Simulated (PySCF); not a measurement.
# What a change does: excited-state calculation on GeCl$_{4}$

System: GeCl$_{4}$, SMILES [Cl][Ge]([Cl])([Cl])[Cl].
Method of run 1: TDDFT CAM-B3LYP/def2-TZVPD, vertical, gas phase, core orbitals frozen in the response (PySCF 2.14.0).

The geometry comes from this level: PBE0-D3(BJ)/def2-TZVP. Text and figures count atoms from 1; the logs count them from 0 in places.

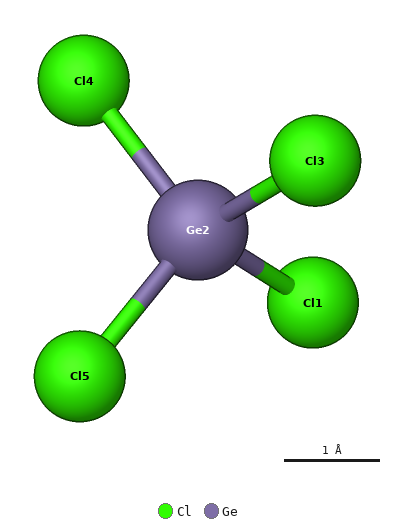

Fig. 1: The structure as given in the input (ball-and-stick view, seen at a tilt; atoms are numbered from 1 in the order of the input). Sticks mark near contacts. Bond lengths as drawn: Cl–Ge 2.12 Å.

Input file, run 1:
```
{"job": {"kind": "uv", "xc": "CAM-B3LYP", "basis": "def2-TZVPD", "nstates": 12, "ntriplets": 4}, "charge": 0, "multiplicity": 1}
Cl    -0.951470    -1.510717    -1.135502
Ge    -0.000116    -0.000127     0.000064
Cl     2.066535    -0.428409     0.148661
Cl    -0.266469     1.871425    -0.949343
Cl    -0.849540     0.069638     1.936580
```

The first line tells a small driver script what to run in PySCF; the rest is the geometry in Å.

Hardware: 4 threads of Intel Xeon (Sapphire Rapids), 64 GiB of memory available, shared host.

Output (run 1):
```
coarse grid: 32680 points
cycle   1  E = -3918.0755989474  dE =  3.161e-02  |g| = 9.499e-01  |ddm| = 2.039e+00
cycle   2  E = -3917.9885984557  dE =  8.700e-02  |g| = 1.282e+00  |ddm| = 1.350e+00
cycle   3  E = -3918.2131385622  dE = -2.245e-01  |g| = 3.693e-02  |ddm| = 7.538e-01
cycle   4  E = -3918.2133156648  dE = -1.771e-04  |g| = 1.651e-02  |ddm| = 2.996e-02
cycle   5  E = -3918.2133819769  dE = -6.631e-05  |g| = 4.638e-03  |ddm| = 1.622e-02
cycle   6  E = -3918.2133889068  dE = -6.930e-06  |g| = 9.254e-04  |ddm| = 4.424e-03
final grid: 60024 points
cycle   7  E = -3918.2133321971  dE = -2.066e-07  |g| = 6.168e-04  |ddm| = 1.597e-03
cycle   8  E = -3918.2133322231  dE = -2.599e-08  |g| = 4.740e-04  |ddm| = 9.492e-04
cycle   9  E = -3918.2133322593  dE = -3.620e-08  |g| = 1.039e-04  |ddm| = 4.222e-04
cycle  10  E = -3918.2133322612  dE = -1.874e-09  |g| = 1.589e-05  |ddm| = 6.240e-05
cycle  11  E = -3918.2133322613  dE = -1.310e-10  |g| = 8.265e-06  |ddm| = 2.705e-05
converged SCF energy = -3918.2133322613

Static polarisability (au): isotropic 83.308, principal 83.262 83.298 83.363

Singlet excitations
state   eV       nm        f      main configurations
  1   6.1996    200.0   0.00000   H->L 0.93
  2   6.2000    200.0   0.00000   H-1->L 0.82, H-2->L 0.11
  3   6.2009    199.9   0.00000   H-2->L 0.83, H-1->L 0.11
  4   6.8679    180.5   0.08442   H-3->L 0.90
  5   6.8701    180.5   0.08480   H-4->L 0.91
  6   6.8706    180.5   0.08484   H-5->L 0.90
  7   6.9518    178.3   0.00001   H-6->L 0.91
  8   6.9546    178.3   0.00001   H-7->L 0.91
  9   8.6582    143.2   0.00000   H->L+3 0.16, H-2->L+4 0.14, H-1->L+2 0.14
 10   8.6664    143.1   0.00000   H-10->L 0.30, H->L+2 0.19, H-1->L+3 0.15
 11   8.6682    143.0   0.00000   H-9->L 0.30, H-2->L+2 0.21, H-1->L+4 0.14
 12   8.6692    143.0   0.00000   H-8->L 0.30, H-2->L+3 0.19, H->L+4 0.17

Triplet excitations (Tamm-Dancoff, eV): 5.7675 5.7676 5.7687 6.1750
```

For run 2 the input was changed thus:
```diff
-"xc": "CAM-B3LYP"
+"xc": "PBE"
```

What does this change do to the results?

The total energies belong to different methods, so their difference says nothing on which is more stable or more accurate. The HOMO goes from −11.08 to −8.26 eV. The LUMO goes from −1.35 to −3.31 eV. The lowest excitation goes from 6.20 to 5.07 eV. The strongest computed line goes from 6.87 to 5.74 eV (the strongest in each run, whichever transition that is). The functional changes from CAM-B3LYP to PBE. Exact exchange removes part of the self-interaction error of semilocal functionals, which pushes filled and empty levels apart. The number of SCF iterations is the same. On the same kind of shared host run 2 took about 0.48 times as long.

Output (run 2):
```
coarse grid: 32680 points
cycle   1  E = -3916.8447132887  dE =  2.156e-02  |g| = 1.068e+00  |ddm| = 2.110e+00
cycle   2  E = -3916.4904091181  dE =  3.543e-01  |g| = 1.865e+00  |ddm| = 1.749e+00
cycle   3  E = -3916.9591075694  dE = -4.687e-01  |g| = 2.551e-01  |ddm| = 1.305e+00
cycle   4  E = -3916.9748884699  dE = -1.578e-02  |g| = 7.853e-02  |ddm| = 2.346e-01
cycle   5  E = -3916.9766067253  dE = -1.718e-03  |g| = 3.013e-03  |ddm| = 6.182e-02
cycle   6  E = -3916.9766082377  dE = -1.512e-06  |g| = 1.779e-03  |ddm| = 4.317e-03
final grid: 60024 points
cycle   7  E = -3916.9765392758  dE =  1.383e-07  |g| = 2.078e-03  |ddm| = 4.116e-03
cycle   8  E = -3916.9765383855  dE =  8.903e-07  |g| = 2.901e-03  |ddm| = 4.351e-03
cycle   9  E = -3916.9765399929  dE = -1.607e-06  |g| = 8.089e-04  |ddm| = 2.707e-03
cycle  10  E = -3916.9765401175  dE = -1.246e-07  |g| = 2.156e-05  |ddm| = 5.181e-04
cycle  11  E = -3916.9765401176  dE = -1.210e-10  |g| = 4.631e-06  |ddm| = 1.992e-05
converged SCF energy = -3916.9765401176

Static polarisability (au): isotropic 87.278, principal 87.229 87.267 87.337

Singlet excitations
state   eV       nm        f      main configurations
  1   5.0746    244.3   0.00000   H->L 1.00
  2   5.0757    244.3   0.00000   H-1->L 0.98
  3   5.0765    244.2   0.00000   H-2->L 0.98
  4   5.7389    216.0   0.04225   H-3->L 0.96
  5   5.7404    216.0   0.04242   H-4->L 0.96
  6   5.7407    216.0   0.04240   H-5->L 0.95
  7   5.7864    214.3   0.00000   H-6->L 1.00
  8   5.7891    214.2   0.00000   H-7->L 1.00
  9   7.4259    167.0   0.00000   H->L+2 0.30, H-1->L+1 0.28, H-2->L+3 0.25
 10   7.4889    165.6   0.00000   H->L+2 0.47, H-1->L+1 0.46
 11   7.4916    165.5   0.00000   H->L+1 0.50, H-1->L+2 0.44
 12   7.4931    165.5   0.00002   H-2->L+1 0.48, H-1->L+3 0.34, H->L+3 0.11

Triplet excitations (Tamm-Dancoff, eV): 4.7880 4.7888 4.7897 5.2815
```

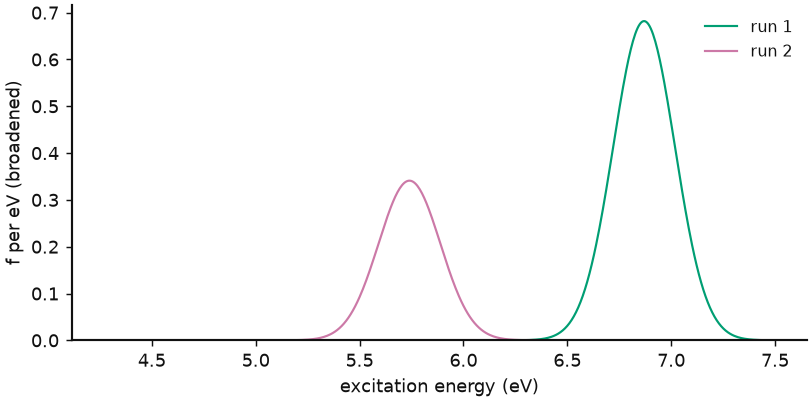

Fig. 2: Absorption of the two runs from their computed states, each broadened by a Gaussian of 0.35 eV full width; the range ends where the shorter list of states ends.

The two runs side by side:

```csv
quantity,run 1,run 2
outcome,converged,converged
total energy (hartree),−3918.213332,−3916.976540
HOMO (eV),−11.08,−8.26
LUMO (eV),−1.35,−3.31
dipole moment (D),0.00,0.00
lowest excitation (eV),6.20,5.07
SCF iterations,11,11
strongest computed line (eV),6.87,5.74
basis functions,238,238
wall time (shared host),40 s,19 s
```

For both runs: Spin–orbit coupling is left out, which matters for the heavy atoms.
